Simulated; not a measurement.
# Where in k electrons pass: Σ11(113) grain boundary in fcc Au with Ag (substitutional)

Electrons pass Σ11(113) grain boundary in fcc Au with Ag (substitutional) along the stacking direction (PBE). Each point is one wave vector in the plane, which is kept on the way through; one spin is counted, at the Fermi level. The mesh has 22 × 22 points. Spin–orbit coupling is left out. The cell repeats in the plane, so there is one such atom to every 14 Å².

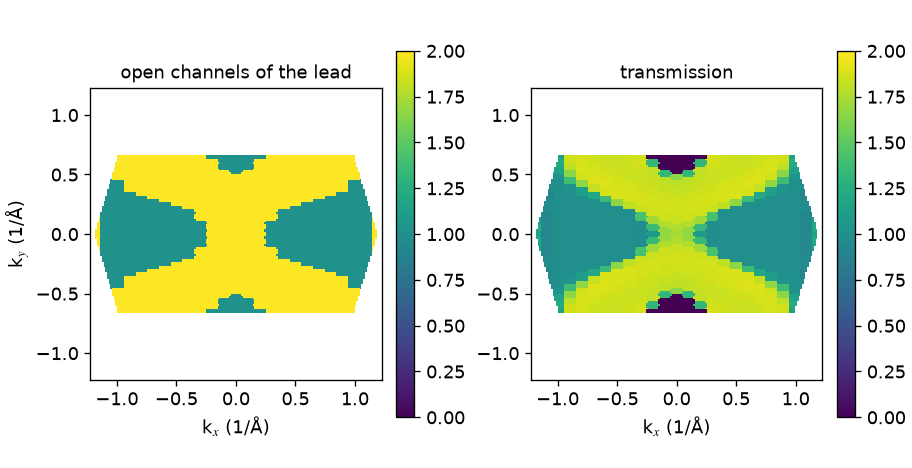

Averaged over the zone the lead offers 1.61 channels a cell and 1.4 pass, 87 %.

Values given without a source come from calculations.

Measured cost: 7.5 min on 4 threads of Intel Xeon Platinum 8488C (Sapphire Rapids), shared host (SCF and transmission, PBE, AgAu33, 34 atoms, k-mesh 9×9×1, cutoff 420 eV).
